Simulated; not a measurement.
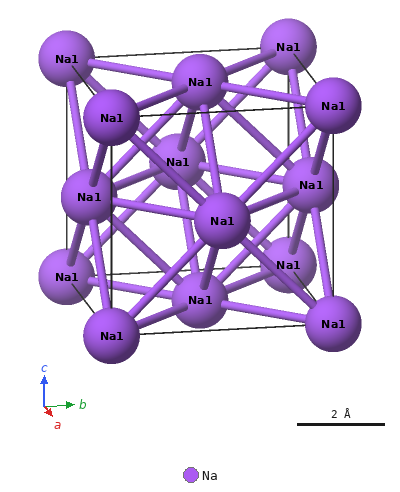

*The structure as given in the input (ball-and-stick view of the cell 4 times as large as that of the calculation, set on its symmetry axes, seen slightly off an axis; atoms are numbered from 1 in the order of the input). An atom can appear more than once, as a periodic image.*

Na: single-point calculation

The run: single-point calculation of Na (Fm-3m, 1 atom in the cell). Method and program: DFT, PBEsol, PAW with the program's default frozen-core files, scalar-relativistic, no spin polarisation.

Its volume is 0.97 times that of the source entry. It belongs to a series of runs on one base structure; here: volume scaled by 0.971, to set the pressure. Figures and captions count atoms from 1; the log counts them from 0 in places.

Input
```yaml
crystal:
  lattice:
    - [0.0, 2.6010325042, 2.6010325042]
    - [2.6010325042, 0.0, 2.6010325042]
    - [2.6010325042, 2.6010325042, 0.0]
  atoms:
    - { symbol: Na, position: [0.0, 0.0, 0.0] }
kpoints:
  mp_grid: { grid: [13, 13, 13] }
scf:
  occupations: { method: fermi_dirac, width: 0.1 }
hamiltonian:
  xc: pbesol
  pseudopotentials: { kind: paw }
output:
  forces: true
  stress: true
  eigenvalues: true
```

Run on 1 thread of Intel Xeon (Sapphire Rapids), 32 GiB of memory available, shared host.

Run as:
```bash
dft run input.yaml --threads 1 --pin off --max-ram 3584MiB --backend cpu --events-out ev --progress --plain --runs-dir out
```

What the program printed
```
Engine: dft, x86_64-unknown-linux-gnu
Pseudopotentials: kind: paw
Pseudopotential: Na, paw, valence charge 9, recommended cutoff 420 eV (normal), Na.paw
Functional definition: PBEsol
  exchange = pbesol_x
  correlation = pbesol_c
Crystal: 1 atoms, lattice volume = 35.194 Å³
Basis set: ecut = 420 eV, 701 PW (Γ), exchange–correlation on 50×50×50 points (8 copies of the dense FFT grid, shifted against one another)
Bands: 9, of which v1, the nominal top of the filled ones, is band 5 counted from 1 (4 counted from 0)
Symmetry: 48 space group operations
Space group: Fm-3m (ITA 225), of the structure as read, at distance tolerance 3.3e-5 Å
k-points: 84 of 2197
Non-local potential: Na, projectors of the file, l = 0: 3, l = 1: 2, l = 2: 1
PAW form: soft (Blöchl's): semilocal exchange-correlation on the pseudo side does not see the compensation charge
PAW frozen core: Na, regenerated for the run's functional, and the local potential with it (the file was generated under x = pbe(κ = 0.804, μ = 0.2195149727645171), c = pbe(β = 0.06672455060314922))
PAW one-centre angular grid: Na, 110 points (default); XC on 64 Gauss nodes
Initial density: superposition of atomic densities (neutral atoms: chi_scale 0, normalization atom), corrected by the library's trained network
Initial wavefunctions: pseudopotential atomic-orbital guess
Functional: x = pbesol(κ = 0.804, μ = 0.12345679012345678), c = pbesol(β = 0.046)
SCF iter   1: F=—  HF=-1475.875571 eV  |F-HF|=—  |Δ(HF+E_count)|=         —  Δρ=1.74e-3  dr2=4.66e-4  ethr=1.77e-3  ⟨swp⟩=5.0  Hψ=4819  notcnv=0
preconditioner: auto → none  [metal: Δε(μ)=0.122 eV  Ē_g=8.050 eV  σ=0.100 eV  W_gap=0.29  n_scr=8 (ndim 8)  ℏωp=6.3 eV  f_vac=0.000  D(μ)=0.54/eV (n_scr^D=0)  sad-step TF]
SCF iter   2: F=—  HF=-1475.875039 eV  |F-HF|=—  |Δ(HF+E_count)|=   5.31e-4  Δρ=5.66e-4  dr2=7.00e-5  ethr=5.18e-6  ⟨swp⟩=2.3  Hψ=1796  notcnv=0
SCF iter   3: F=—  HF=-1475.875020 eV  |F-HF|=—  |Δ(HF+E_count)|=   1.92e-5  Δρ=1.07e-4  dr2=3.24e-6  ethr=7.78e-7  ⟨swp⟩=2.1  Hψ=1086  notcnv=0
SCF iter   4: F=—  HF=-1475.875021 eV  |F-HF|=—  |Δ(HF+E_count)|=   1.05e-6  Δρ=6.24e-5  dr2=4.55e-7  ethr=3.60e-8  ⟨swp⟩=2.0  Hψ=1094  notcnv=0
iter 5 did not close the SCF: its close was put off for the readings that it lacked (scf_convergence_deferred on its scf_iter line)
SCF iter   5: F=-1475.875021 eV  HF=-1475.875021 eV  |F-HF|=5.35e-8  |Δ(HF+E_count)|=   4.29e-7  Δρ=1.62e-5  dr2=3.06e-8  ethr=5.06e-9  ⟨swp⟩=2.0  Hψ=1092  notcnv=0
SCF iter   6: F=-1475.875021 eV  HF=-1475.875021 eV  |F-HF|=6.80e-10  |Δ(HF+E_count)|=   3.16e-8  Δρ=1.81e-6  dr2=3.84e-10  ethr=3.40e-10  ⟨swp⟩=2.3  Hψ=2595  notcnv=0
SCF 1 converged in 6 iterations: F = -1475.875021 eV  dr2 = 3.84e-10
  greatest PAW one-centre occupation: 0.999 electrons in one spin orbital (limit 2), on the Na atom at site 0 (counted from 0), in its partial waves of l = 0
```

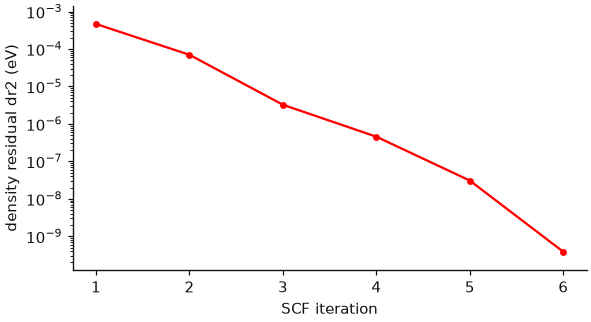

*Convergence of the self-consistent field: density residual dr2 against the SCF iteration.*

The residual falls at every step.

```
SCF converged after 6 iterations
Free energy (F): -1475.875021 eV
Harris-Foulkes:  -1475.875021 eV  (|F-HF|=6.80e-10)
Internal energy: -1475.857877 eV  (E = F + TS)
E sigma→0 (E₀):  -1475.866449 eV
Entropy (-TS):   -0.017144 eV (-17.144 meV/atom)
Fermi energy:    1.949378 eV
--- Per-component energies (eV) ---
  E_band       = -237.788773
  E_kinetic    = 120.287598
  E_local      = -1427.708977  (includes V_loc(G=0)·N_el)
  E_nonlocal   = 115.895328
  E_hartree    = 520.771465
  E_xc         = -37.716733
  E_vxc        = -48.753643  (∫ρ·V_xc dr)
  E_paw        = -253.448090  (= ΣΔE_a)
  E_vpaw       = -39.052624  (= ΣTr[D̂ρ^β])
  E_aug_tail   = -0.000020  (compensation charges beyond the density's cutoff)
  E_ewald      = -513.993141
  E_core_change = 0.054694  (= ΣΔE_core)
  E_smearing   = -0.017144  (= −TS)
  E_closure    = -0.000000  (closes the sum)
  Σ components = -1475.875021   (vs F -1475.875021, Δ=0.00e0)
--- Forces (eV/Å), atoms counted from 1 ---
  atom   1  Na     0.00000000     0.00000000    -0.00000000
  max |Σ_I F_I| component: 1.03e-32 eV/Å
--- Stress (GPa, compression-positive) ---
        0.294761       0.000000       0.000000
       -0.000000       0.294761       0.000000
        0.000000       0.000000       0.294761
  P = ⅓ Tr σ = 0.2948 GPa (2.948 kbar)
--- Band table (eV; the first three rows and the last of 84) ---
  k-point 0: bands = ["-50.7398", "-22.8050", "-22.8050", "-22.8050", "-1.4420", "13.3366", "13.3366", "13.3366", "14.4804"]
  k-point 1: bands = ["-50.7397", "-22.8075", "-22.8054", "-22.8054", "-1.3400", "11.8631", "13.1472", "13.1472", "14.5947"]
  k-point 2: bands = ["-50.7393", "-22.8143", "-22.8063", "-22.8063", "-1.0354", "9.9300", "12.8142", "12.8142", "14.1922"]
  k-point 83: bands = ["-50.7367", "-22.8347", "-22.8311", "-22.8204", "4.2643", "5.2295", "5.5385", "7.0544", "14.7781"]
```

Results in brief

| quantity | value |
| --- | --- |
| outcome | converged |
| space group (tolerance 0.01 Å) | Fm-3m (225) |
| electrons treated | 9 |
| free energy | −1475.8750 eV |
| Fermi energy | 1.949 eV |
| pressure | 0.29 GPa |
| largest force (length of the vector) | under 0.001 eV/Å |
| wall time | 0.92 s |
| peak memory | 0.34 GiB |
